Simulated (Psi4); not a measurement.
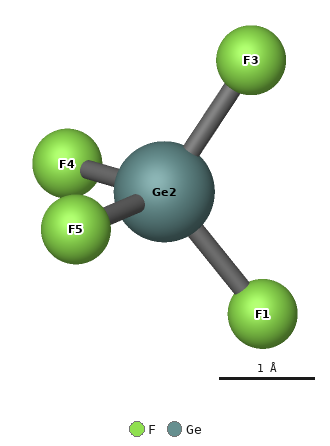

Figure 1. The structure (ball-and-stick view, seen at a tilt; atoms are numbered from 1 in the order of the input). Sticks mark near contacts. Bond lengths as drawn: F–Ge 1.69 Å.

Single-point calculation of GeF4

System: GeF4.
Method: BP86/cc-pVTZ, RKS (Psi4 1.11).

The geometry comes from this level: PBE0-D4/def2-TZVP.

## The input (job.py)
```python
import psi4

psi4.set_memory(1600000000)
psi4.set_num_threads(1)
psi4.set_output_file('output.dat', False)

m = psi4.geometry("""
F     -0.454480     0.095450     1.626500
Ge     0.000000     0.000000     0.000000
F      1.278170    -1.095570    -0.164850
F     -1.316060    -0.525960    -0.923330
F      0.492370     1.526090    -0.538320
units angstrom
symmetry c1
""")

options = {'reference': 'rks', 'puream': True, 'scf_type': 'df', 'dft_radial_points': 75, 'dft_spherical_points': 302, 'df_basis_scf': 'def2-universal-jkfit'}
psi4.set_options(options)

E, wfn = psi4.energy('bp86/cc-pVTZ', return_wfn=True)
print(f'total energy {E:.8f} hartree = {E * 27.211386:.5f} eV')
```

Machine: 1 thread of AMD EPYC (Zen 5), 16 GiB of memory available, shared host.

Command:
```bash
python job.py
```

## The program's output
```
Psi4 1.11 release

   => Loading Basis Set <=

    Name: CC-PVTZ
    Role: ORBITAL
    Keyword: BASIS

         ---------------------------------------------------------
                                   SCF
                              RKS Reference
                        1 Threads,   1525 MiB Core
         ---------------------------------------------------------

  ==> Geometry <==

    Molecular point group: c1
    Full point group: C1

    Geometry (in Angstrom), charge = 0, multiplicity = 1:

       Center              X                  Y                   Z               Mass
    ------------   -----------------  -----------------  -----------------  -----------------
         F           -0.454480000000     0.095448732720     1.626500000000    18.998403162730
         GE           0.000000000000    -0.000001267280     0.000000000000    73.921177761000
         F            1.278170000000    -1.095571267280    -0.164850000000    18.998403162730
         F           -1.316060000000    -0.525961267280    -0.923330000000    18.998403162730
         F            0.492370000000     1.526088732720    -0.538320000000    18.998403162730

  Running in c1 symmetry.

  Rotational constants: A =      0.11630  B =      0.11630  C =      0.11629 [cm^-1]
  Rotational constants: A =   3486.59284  B =   3486.50575  C =   3486.34845 [MHz]
  Nuclear repulsion =  453.504144493716979

  Charge       = 0
  Multiplicity = 1
  Electrons    = 68
  Nalpha       = 34
  Nbeta        = 34

  ==> Algorithm <==

  SCF Algorithm Type is DF.
  DIIS enabled.
  MOM disabled.
  Fractional occupation disabled.
  Guess Type is SAD.
  Energy threshold   = 1.00e-06
  Density threshold  = 1.00e-06
  Integral threshold = 1.00e-12

  ==> Primary Basis <==

  Basis Set: CC-PVTZ
    Blend: CC-PVTZ
    Number of shells: 55
    Number of basis functions: 163
    Number of Cartesian functions: 189
    Spherical Harmonics?: true
    Max angular momentum: 3

  ==> DFT Potential <==

   => LibXC <=

    Version 7.1.2

   => Composite Functional: BP86 <=

    BP86 GGA Exchange-Correlation Functional

    Deriv               =              1
    GGA                 =           TRUE
    Meta                =          FALSE

    Exchange Hybrid     =          FALSE
    MP2 Hybrid          =          FALSE

   => Exchange Functionals <=

    1.0000     XC_GGA_X_B88

   => Correlation Functionals <=

    1.0000     XC_GGA_C_P86

   => LibXC Density Thresholds  <==

    XC_GGA_C_P86:  1.00E-15
    XC_GGA_X_B88:  1.00E-15

   => Molecular Quadrature <=

    Radial Scheme          =       TREUTLER
    Pruning Scheme         =           NONE
    Nuclear Scheme         =       TREUTLER

    Blocking Scheme        =         OCTREE
    BS radius alpha        =              1
    Pruning alpha          =              1
    Radial Points          =             75
    Spherical Points       =            302
    Total Points           =         109249
    Total Blocks           =            884
    Max Points             =            256
    Max Functions          =            163
    Weights Tolerance      =       1.00E-15

   => Loading Basis Set <=

    Name: DEF2-UNIVERSAL-JKFIT
    Role: JKFIT
    Keyword: DF_BASIS_SCF

  ==> Integral Setup <==

  DFHelper Memory: AOs need 0.118 GiB; user supplied 0.755 GiB.
  SCF_SUBTYPE=INCORE selected. In-core MEM_DF algorithm will be used.
  Using in-core AOs.

  ==> MemDFJK: Density-Fitted J/K Matrices <==

    J tasked:                   Yes
    K tasked:                    No
    wK tasked:                   No
    Memory [MiB]:               773
    Algorithm:                 Core
    Schwarz Cutoff:           1E-12
    Mask sparsity (%):       3.8240
    Fitting Condition:        1E-10

   => Auxiliary Basis Set <=

  Basis Set: DEF2-UNIVERSAL-JKFIT
    Blend: DEF2-UNIVERSAL-JKFIT
    Number of shells: 160
    Number of basis functions: 574
    Number of Cartesian functions: 743
    Spherical Harmonics?: true
    Max angular momentum: 5

  Cached 100.0% of DFT collocation blocks in 0.362 [GiB].

  Minimum eigenvalue in the overlap matrix is 2.4925429164E-03.
  Reciprocal condition number of the overlap matrix is 6.4080983194E-04.
    Using symmetric orthogonalization.

  ==> Pre-Iterations <==

  SCF Guess: Superposition of Atomic Densities via on-the-fly atomic UHF (no occupation information).

   -------------------------
    Irrep   Nso     Nmo
   -------------------------
     A        163     163
   -------------------------
    Total     163     163
   -------------------------

  ==> Iterations <==

                           Total Energy        Delta E     RMS |[F,P]|

   @DF-RKS iter SAD: -2473.76837422462268   -2.47377e+03   0.00000e+00
   @DF-RKS iter   1: -2475.98480161996667   -2.21643e+00   1.28775e-02 DIIS/ADIIS
   @DF-RKS iter   2: -2474.84855057024788    1.13625e+00   2.25569e-02 DIIS/ADIIS
   @DF-RKS iter   3: -2476.95880268812471   -2.11025e+00   1.76995e-03 DIIS/ADIIS
   @DF-RKS iter   4: -2476.95735001202229    1.45268e-03   1.69968e-03 DIIS/ADIIS
   @DF-RKS iter   5: -2476.97783796713202   -2.04880e-02   1.35813e-04 DIIS/ADIIS
   @DF-RKS iter   6: -2476.97803294697133   -1.94980e-04   1.49186e-05 DIIS
   @DF-RKS iter   7: -2476.97803435567084   -1.40870e-06   1.68434e-06 DIIS
   @DF-RKS iter   8: -2476.97803437786888   -2.21980e-08   1.59464e-07 DIIS
  Energy and wave function converged.

  ==> Post-Iterations <==

   Electrons on quadrature grid:
      Ntotal   =   67.9999953826 ; deviation = -4.617e-06

    Orbital Energies [Eh]
    ---------------------

    Doubly Occupied:

       1A   -397.302484     2A    -49.300797     3A    -43.913056
       4A    -43.913056     5A    -43.913056     6A    -24.316552
       7A    -24.316546     8A    -24.316542     9A    -24.316531
      10A     -6.095019    11A     -4.310312    12A     -4.310311
      13A     -4.310311    14A     -1.239285    15A     -1.239284
      16A     -1.239284    17A     -1.217320    18A     -1.217319
      19A     -1.141989    20A     -1.091713    21A     -1.091712
      22A     -1.091708    23A     -0.570679    24A     -0.473408
      25A     -0.473407    26A     -0.473404    27A     -0.410073
      28A     -0.410070    29A     -0.405575    30A     -0.405574
      31A     -0.405573    32A     -0.388205    33A     -0.388203
      34A     -0.388201

    Virtual:

      35A     -0.109394    36A      0.026002    37A      0.026019
      38A      0.026025    39A      0.128735    40A      0.185262
      41A      0.185271    42A      0.185274    43A      0.303908
      44A      0.303934    45A      0.333351    46A      0.333359
      47A      0.333374    48A      0.622181    49A      0.662828
      50A      0.662830    51A      0.662833    52A      0.741396
      53A      0.741401    54A      0.741411    55A      0.805064
      56A      0.805065    57A      0.867248    58A      0.867253
      59A      0.867262    60A      0.987584    61A      0.987598
      62A      0.987601    63A      1.041159    64A      1.041162
      65A      1.041172    66A      1.069777    67A      1.069819
      68A      1.135028    69A      1.135034    70A      1.135042
      71A      1.162187    72A      1.322297    73A      1.322305
      74A      1.322320    75A      1.586483    76A      1.823407
      77A      1.823414    78A      1.823416    79A      1.831907
      80A      1.831934    81A      1.831947    82A      1.861642
      83A      1.861648    84A      2.012301    85A      2.012310
      86A      2.012323    87A      2.152506    88A      2.316194
      89A      2.316271    90A      2.316312    91A      2.336355
      92A      2.336421    93A      2.421290    94A      2.421312
      95A      2.421324    96A      2.787696    97A      2.787699
      98A      2.787704    99A      3.455301   100A      4.450412
     101A      4.450451   102A      4.450469   103A      4.459024
     104A      4.459050   105A      4.459153   106A      4.516681
     107A      4.516748   108A      4.852852   109A      4.852874
     110A      4.852911   111A      4.861351   112A      6.659866
     113A      6.659907   114A      6.660046   115A      6.669202
     116A      6.669331   117A      6.686783   118A      6.686869
     119A      6.686896   120A      6.689776   121A      6.690012
     122A      6.690049   123A      6.690215   124A      6.691708
     125A      6.691782   126A      6.691899   127A      6.692190
     128A      6.717987   129A      6.725893   130A      6.726036
     131A      6.726104   132A      6.745133   133A      6.745246
     134A      6.759056   135A      6.759176   136A      6.759418
     137A      6.804636   138A      6.804686   139A      6.804775
     140A      8.043626   141A      8.043645   142A      8.043691
     143A      8.055790   144A      8.055834   145A      8.127664
     146A      8.127768   147A      8.127957   148A      8.290479
     149A      8.290608   150A      8.290636   151A      8.376802
     152A      8.376975   153A      8.390196   154A      8.390248
     155A      8.390400   156A      8.418581   157A      8.535427
     158A      8.535503   159A      8.535536   160A     10.857104
     161A     10.857203   162A     10.857219   163A     11.054888

    Final Occupation by Irrep:
              A
    DOCC [    34 ]
    NA   [    34 ]
    NB   [    34 ]

  @DF-RKS Final Energy: -2476.97803437786888

   => Energetics <=

    Nuclear Repulsion Energy =            453.5041444937169786
    One-Electron Energy =               -4354.5868395027036968
    Two-Electron Energy =                1545.3842968417625343
    DFT Exchange-Correlation Energy =    -121.2796362106448527
    Empirical Dispersion Energy =           0.0000000000000000
    VV10 Nonlocal Energy =                  0.0000000000000000
    Total Energy =                      -2476.9780343778688803

Computation Completed

Properties will be evaluated at   0.000000,   0.000000,   0.000000 [a0]

Properties computed using the SCF density matrix

 Multipole Moments:

 ------------------------------------------------------------------------------------
     Multipole            Electronic (a.u.)      Nuclear  (a.u.)        Total (a.u.)
 ------------------------------------------------------------------------------------

 L = 1.  Multiply by 2.5417464519 to convert [e a0] to [Debye]
 Dipole X            :          0.0000297            0.0000000            0.0000297
 Dipole Y            :         -0.0000243            0.0000072           -0.0000171
 Dipole Z            :          0.0000223            0.0000000            0.0000223
 Magnitude           :                                                    0.0000409

 ------------------------------------------------------------------------------------

	total time  =          4 seconds =       0.07 minutes
```

## Standard output
```
total energy -2476.97803438 hartree = -67402.00541 eV
```

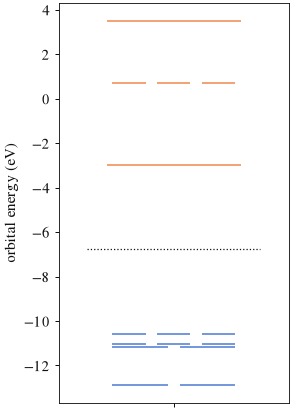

Figure 2. Orbital energies near the frontier; the dotted line parts filled from empty levels, and levels within 0.02 eV of each other stand side by side. Highest filled −10.56 eV, lowest empty −2.98 eV, 7.58 eV apart.

## Results in brief

```json
{"quantity": "outcome", "value": "converged"}
{"quantity": "total energy", "value": "−2476.978034 hartree"}
{"quantity": "basis functions", "value": "163"}
{"quantity": "HOMO", "value": "−10.56 eV"}
{"quantity": "LUMO", "value": "−2.98 eV"}
{"quantity": "dipole moment", "value": "0.00 D"}
{"quantity": "wall time", "value": "5.4 s"}
{"quantity": "peak memory", "value": "1.1 GiB"}
```
